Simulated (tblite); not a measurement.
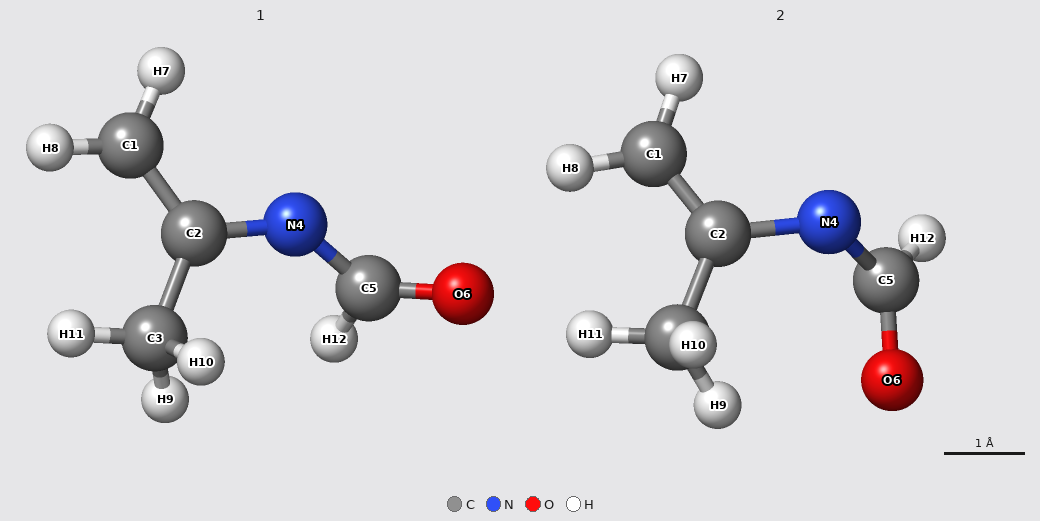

Two geometries of C₄H₆NO (multiplicity 2), drawn at one scale. One is the start of a relaxation, the other its converged end. A ball-and-stick model, seen at a tilt.

Theory: GFN2-xTB geometry optimisation, gas phase in tblite. 

**Which one is relaxed?**

Structure 1 is the relaxed one. O6 moves most after the best rigid fit: 1.61 Å. By element the largest moves are O 1.61 Å, H 1.55 Å, N 0.31 Å, C 0.28 Å. Among the contacts that change: N4–C5 1.414 → 1.304 Å, C2–N4 1.421 → 1.321 Å, C5–O6 1.258 → 1.204 Å, C5–H12 1.082 → 1.135 Å. Bond angles that change, for instance: N4–C5–O6 119.6° → 132.3°, C2–N4–C5 124.0° → 136.0°, N4–C5–H12 118.9° → 109.2°. Groups turn about N4–C5 by about 75°, C2–N4 by about 40°. After 136 geometry steps the energy has fallen by 25.9 kcal/mol. The run took 0.48 s on 1 thread of Arm Neoverse V2 (shared host).
